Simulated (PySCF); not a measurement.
## C$_{2}$H$_{2}$MgO$_{2}$ (charge +2): geometry relaxation

System: C$_{2}$H$_{2}$MgO$_{2}$, charge +2.
Method: PBE0-D3(BJ)/def2-SVP geometry optimisation, gas phase (PySCF 2.14.0).

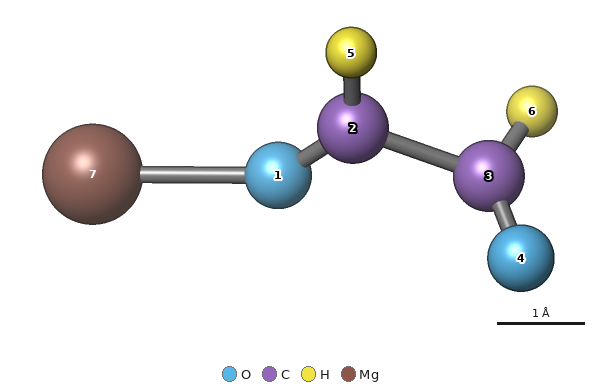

Figure 1. The starting structure (ball-and-stick view, seen at a tilt; atoms are numbered from 1 in the order of the input). Sticks mark near contacts.

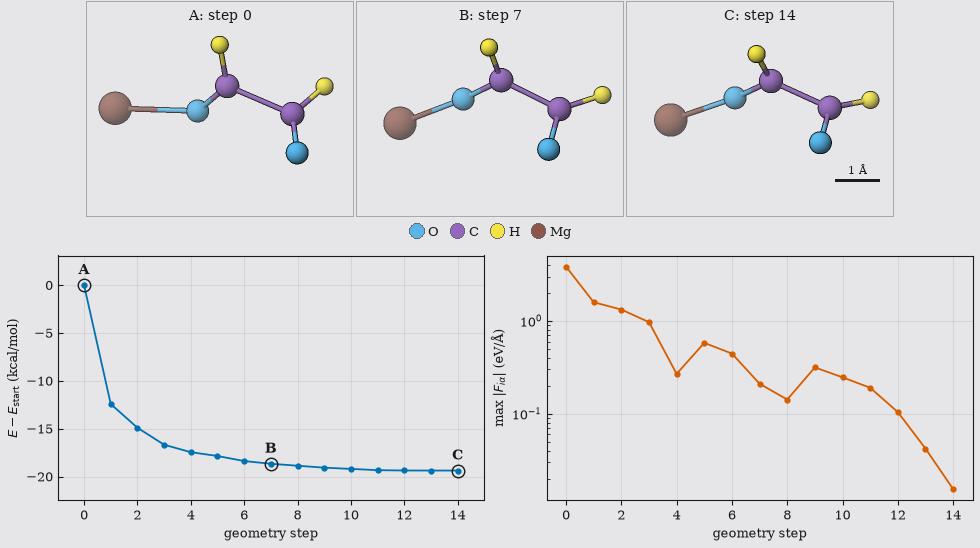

Figure 2. Frames of the relaxation (ball-and-stick view, seen at a tilt) above the curves, on which the letters mark them (steps are counted from 0).

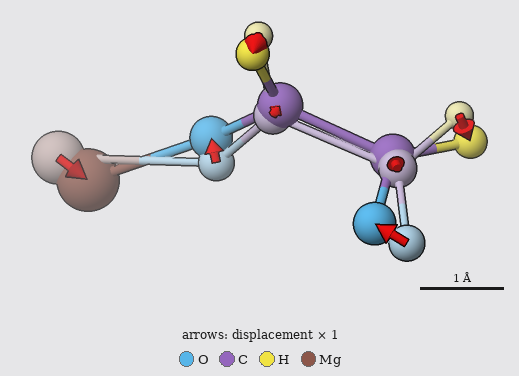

Figure 3. Start (faint) and end (solid) with the displacements as red arrows, at true length (ball-and-stick view, seen at a tilt). The two geometries are laid on each other by the best rigid fit. The largest moves after the best rigid fit, 0.46 Å, are those of O4 and Mg7. By element the largest moves are O 0.46 Å, Mg 0.46 Å, H 0.41 Å, C 0.26 Å. Among the contacts that change: O1–Mg7 2.187 → 1.847 Å, C2–C3 1.683 → 1.497 Å, O1–C2 1.177 → 1.255 Å, C3–O4 1.145 → 1.201 Å. Among the angles that change: C2–C3–H6 105.6° → 131.6°, C2–O1–Mg7 144.0° → 167.7°, C2–C3–O4 121.7° → 99.4°. The energy falls by 19.4 kcal/mol in 14 geometry steps. The largest force component goes from 3.8 to 0.015 eV/Å. (Atoms are counted from 1 in the order of the input.)

The input that produced these results follows, with the program's output.

Input file:
```
{"job": {"xc": "PBE0", "basis": "def2-SVP", "d3": "d3bj", "grid": 1, "kind": "geom"}, "charge": 2, "multiplicity": 1}
O      0.972925    -1.079010    -0.928683
C      0.287660    -0.799581    -0.013536
C     -0.562628     0.651904    -0.066453
O     -0.046808     1.658297     0.113211
H      0.083547    -1.338233     0.951201
H     -1.626642     0.370138    -0.275026
Mg     2.294506    -2.618996    -1.742952
```

The first line tells a small driver script what to run in PySCF; the rest is the geometry in Å.

Run as:
```bash
OMP_NUM_THREADS=1 python <driver script> task.json out
```

The program's output:
```
step   0  E = -426.56825194  max force = 0.074804
step   1  E = -426.58804245  max force = 0.030914
step   2  E = -426.59199233  max force = 0.025784
step   3  E = -426.59481857  max force = 0.018865
step   4  E = -426.59605808  max force = 0.005228
step   5  E = -426.59669842  max force = 0.011280
step   6  E = -426.59753578  max force = 0.008645
step   7  E = -426.59798998  max force = 0.004091
step   8  E = -426.59831546  max force = 0.002764
step   9  E = -426.59864105  max force = 0.006135
step  10  E = -426.59884117  max force = 0.004794
step  11  E = -426.59905631  max force = 0.003701
step  12  E = -426.59911018  max force = 0.002025
step  13  E = -426.59911792  max force = 0.000819
step  14  E = -426.59912037  max force = 0.000299
optimisation converged
```

Trajectory as extended XYZ (Å, eV, eV/Å), 15 frames, from step=0 to step=14:
```
7
Properties=species:S:1:pos:R:3:forces:R:3 step=0 energy=-11607.51337
O     0.9729   -1.0790   -0.9287    2.9085  -2.2254  -3.1092
C     0.2877   -0.7996   -0.0135   -2.9630   2.8204   3.2773
C    -0.5626    0.6519   -0.0664   -0.8987  -3.8466  -0.5260
O    -0.0468    1.6583    0.1132    1.2370   2.4357   0.3986
H     0.0835   -1.3382    0.9512    0.3944  -0.4285  -0.4169
H    -1.6266    0.3701   -0.2750   -0.1781   0.5373   0.0500
Mg    2.2945   -2.6190   -1.7429   -0.5001   0.7072   0.3262
7
Properties=species:S:1:pos:R:3:forces:R:3 step=1 energy=-11608.05190
O     0.9716   -1.0988   -0.9515    0.4447  -0.7070  -0.1171
C     0.2371   -0.7626   -0.0132    0.3747  -0.3874   0.3648
C    -0.5340    0.5340   -0.0665   -1.5897   0.5052  -0.2635
O     0.0016    1.5790    0.0962    0.6619  -0.0205   0.0637
H     0.1511   -1.4003    0.9064   -0.0344   0.2167  -0.2597
H    -1.6524    0.4306   -0.2394    0.4606  -0.1493   0.1026
Mg    2.2284   -2.4350   -1.6957   -0.3177   0.5421   0.1092
7
Properties=species:S:1:pos:R:3:forces:R:3 step=2 energy=-11608.15938
O     0.9345   -1.1129   -0.9208    0.7824  -0.8997  -0.1839
C     0.1966   -0.7990    0.0241   -1.3259   0.4028  -0.1629
C    -0.6032    0.5083   -0.1093   -0.0098  -1.2473   0.1532
O     0.1926    1.3830    0.0004    0.0661   0.8870   0.0689
H     0.1507   -1.3783    0.9714    0.3198   0.1257   0.0523
H    -1.7183    0.5116   -0.2299    0.3217   0.3728   0.0329
Mg    2.2505   -2.2661   -1.6998   -0.1543   0.3587   0.0396
7
Properties=species:S:1:pos:R:3:forces:R:3 step=3 energy=-11608.23628
O     0.9140   -1.1840   -0.9242   -0.0046  -0.4526   0.0560
C     0.1346   -0.8492   -0.0145   -0.2936   0.9701   0.0529
C    -0.6106    0.4996   -0.1168    0.3325  -0.7522  -0.0633
O     0.2228    1.3484   -0.0307   -0.1271   0.1559   0.0546
H     0.1682   -1.3522    0.9688   -0.0282  -0.1615   0.1398
H    -1.7122    0.5751   -0.1826   -0.1102   0.2513  -0.0010
Mg    2.2865   -2.1910   -1.6638    0.2312  -0.0109  -0.2390
7
Properties=species:S:1:pos:R:3:forces:R:3 step=4 energy=-11608.27001
O     0.9215   -1.2248   -0.9069   -0.0699  -0.1588   0.1288
C     0.1441   -0.8328   -0.0123    0.0659   0.2688   0.0100
C    -0.6058    0.4933   -0.1283    0.0262  -0.1821  -0.0016
O     0.1882    1.3760   -0.0033    0.1339  -0.0366  -0.0083
H     0.1628   -1.3264    0.9814   -0.0384  -0.0213   0.0332
H    -1.7070    0.5773   -0.2006   -0.1250   0.0197  -0.0737
Mg    2.2995   -2.2157   -1.6938    0.0074   0.1103  -0.0884
7
Properties=species:S:1:pos:R:3:forces:R:3 step=5 energy=-11608.28744
O     0.8990   -1.2651   -0.8275   -0.0339  -0.4557   0.2846
C     0.1177   -0.8558    0.0635    0.5800   0.0778  -0.2829
C    -0.5955    0.4428   -0.1691   -0.5500   0.4704   0.2824
O     0.2339    1.2974   -0.0469    0.2184  -0.0490  -0.0243
H     0.1545   -1.2808    1.0931   -0.0304  -0.0385  -0.1817
H    -1.6840    0.6026   -0.3013   -0.0751  -0.1358  -0.1289
Mg    2.2778   -2.0943   -1.7755   -0.1091   0.1308   0.0507
7
Properties=species:S:1:pos:R:3:forces:R:3 step=6 energy=-11608.31022
O     0.9381   -1.3058   -0.7723   -0.3622   0.0679   0.1263
C     0.1379   -0.8313    0.0725    0.2968  -0.4446   0.0887
C    -0.6260    0.4285   -0.1749    0.0092   0.3358  -0.2089
O     0.2329    1.2556   -0.0289    0.0252   0.0554   0.1211
H     0.1725   -1.2248    1.1133    0.0006   0.1250  -0.0926
H    -1.7026    0.6090   -0.3717   -0.0207  -0.1639  -0.0070
Mg    2.2505   -2.0844   -1.8017    0.0511   0.0243  -0.0276
7
Properties=species:S:1:pos:R:3:forces:R:3 step=7 energy=-11608.32258
O     0.9396   -1.3138   -0.7676   -0.2104   0.0477   0.1191
C     0.1544   -0.8283    0.0810   -0.0276  -0.0528  -0.1951
C    -0.6188    0.4369   -0.1895    0.1669   0.1475   0.2055
O     0.2068    1.2863    0.0144   -0.0859  -0.1371  -0.0220
H     0.1856   -1.2070    1.1226    0.0483   0.0749   0.0394
H    -1.6968    0.5767   -0.4133    0.0260  -0.0799  -0.1015
Mg    2.2327   -2.1040   -1.8113    0.0826  -0.0004  -0.0455
7
Properties=species:S:1:pos:R:3:forces:R:3 step=8 energy=-11608.33144
O     0.9335   -1.3176   -0.7558   -0.0036  -0.1044  -0.0835
C     0.1590   -0.8248    0.0945   -0.0384   0.1040  -0.0901
C    -0.6166    0.4358   -0.1874    0.0847   0.0492   0.1021
O     0.1891    1.2941    0.0512   -0.1301  -0.1421  -0.0053
H     0.2054   -1.1760    1.1432    0.0612   0.0046   0.0785
H    -1.6824    0.5444   -0.4790    0.0447   0.0356  -0.0529
Mg    2.2153   -2.1091   -1.8305   -0.0185   0.0531   0.0513
7
Properties=species:S:1:pos:R:3:forces:R:3 step=9 energy=-11608.34030
O     0.9391   -1.3301   -0.7280    0.1267  -0.1684  -0.3155
C     0.1760   -0.8112    0.1142   -0.0937   0.1908   0.1841
C    -0.6265    0.4195   -0.1998   -0.0416  -0.2061   0.1409
O     0.1339    1.2769    0.1550   -0.0628   0.0234  -0.0506
H     0.2680   -1.0916    1.1816    0.0222  -0.0110   0.0253
H    -1.6494    0.5007   -0.6214    0.0403   0.1506  -0.0501
Mg    2.1622   -2.1173   -1.8654    0.0089   0.0207   0.0657
7
Properties=species:S:1:pos:R:3:forces:R:3 step=10 energy=-11608.34574
O     0.9297   -1.3303   -0.7377    0.0781  -0.1198  -0.2456
C     0.1798   -0.8117    0.1181   -0.1039   0.1825   0.2135
C    -0.6347    0.4137   -0.1885   -0.0515  -0.2465  -0.0530
O     0.1143    1.2723    0.1821    0.0299   0.0958   0.0432
H     0.2948   -1.0810    1.1871    0.0232  -0.0109  -0.0196
H    -1.6369    0.5014   -0.6556    0.0061   0.0932   0.0129
Mg    2.1564   -2.1175   -1.8692    0.0181   0.0056   0.0485
7
Properties=species:S:1:pos:R:3:forces:R:3 step=11 energy=-11608.35160
O     0.9063   -1.3285   -0.7759    0.0010  -0.0239  -0.1175
C     0.1782   -0.8115    0.1039    0.0344   0.0415   0.1463
C    -0.6469    0.4098   -0.1737   -0.1565  -0.1903  -0.1570
O     0.0998    1.2598    0.2177    0.1544   0.1660   0.1046
H     0.3313   -1.0773    1.1690   -0.0182  -0.0030  -0.0302
H    -1.6411    0.5218   -0.6518   -0.0104   0.0054   0.0224
Mg    2.1758   -2.1273   -1.8529   -0.0048   0.0043   0.0314
7
Properties=species:S:1:pos:R:3:forces:R:3 step=12 energy=-11608.35306
O     0.8930   -1.3233   -0.8017   -0.0385   0.0267   0.0103
C     0.1781   -0.8111    0.0938    0.0385   0.0013   0.0292
C    -0.6503    0.4105   -0.1669   -0.0946  -0.0695  -0.0962
O     0.1026    1.2571    0.2248    0.1041   0.0673   0.0658
H     0.3407   -1.0870    1.1542   -0.0108   0.0058  -0.0120
H    -1.6499    0.5328   -0.6308   -0.0092  -0.0222   0.0093
Mg    2.1891   -2.1321   -1.8373    0.0104  -0.0094  -0.0063
7
Properties=species:S:1:pos:R:3:forces:R:3 step=13 energy=-11608.35327
O     0.8892   -1.3228   -0.8060   -0.0023   0.0186   0.0038
C     0.1794   -0.8081    0.0926    0.0066  -0.0113  -0.0160
C    -0.6536    0.4086   -0.1688   -0.0149  -0.0421   0.0067
O     0.1017    1.2491    0.2361    0.0279   0.0407  -0.0006
H     0.3479   -1.0782    1.1527   -0.0124   0.0007   0.0028
H    -1.6512    0.5340   -0.6357    0.0009  -0.0045  -0.0015
Mg    2.1899   -2.1357   -1.8347   -0.0058  -0.0021   0.0049
7
Properties=species:S:1:pos:R:3:forces:R:3 step=14 energy=-11608.35334
O     0.8904   -1.3208   -0.8057   -0.0008   0.0056   0.0086
C     0.1781   -0.8085    0.0921    0.0059  -0.0055  -0.0149
C    -0.6513    0.4101   -0.1693    0.0052   0.0104   0.0111
O     0.1095    1.2523    0.2235   -0.0100  -0.0154  -0.0085
H     0.3386   -1.0854    1.1517    0.0011   0.0029   0.0046
H    -1.6544    0.5341   -0.6247    0.0020   0.0021  -0.0032
Mg    2.1926   -2.1350   -1.8313   -0.0035  -0.0001   0.0024
```

Key numbers:

```tsv
quantity	value
outcome	converged
total energy	−426.599120 hartree
point group	C1
hardware	1 CPU thread, shared host
wall time	29 s
peak memory	0.39 GiB
```

Hardware used: one thread of Arm Neoverse V1. The machine was shared with other jobs.
